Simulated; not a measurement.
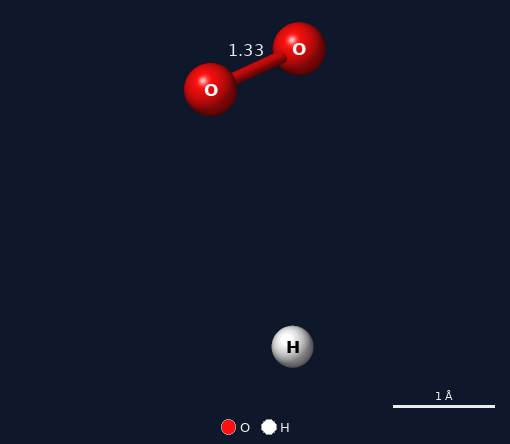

Charge 0, doublet. Geometry: a fixed input geometry, not necessarily a minimum. Basis: cc-pVDZ. Computed at fixed atoms with the program. R, U and RO name restricted, unrestricted and restricted open-shell orbitals; core potentials come with def2 and Stuttgart sets past Kr, some runs use density fitting (about 1 meV), and each entry rests on the lowest determinant that the runs found.

```xyz
3
charge 0, multiplicity 2
O     0.0000    0.0000    0.0000
H     0.0000    2.6790   -0.6840
O     0.0000    0.0000    1.3300
```

Give total energies (hartree), correlation energies and ⟨S²⟩ of the determinant for RO-CCSD(T) (2 frozen); U-CCSD(T) (2 frozen).

| method | energy (Eh) | correlation (mEh) | ⟨S²⟩ |
| --- | --- | --- | --- |
| RO-CCSD(T) (2 frozen) | -150.4655 | -573.5 | 0.75 |
| U-CCSD(T) (2 frozen) | -150.4706 | -374.0 | 1.77 |
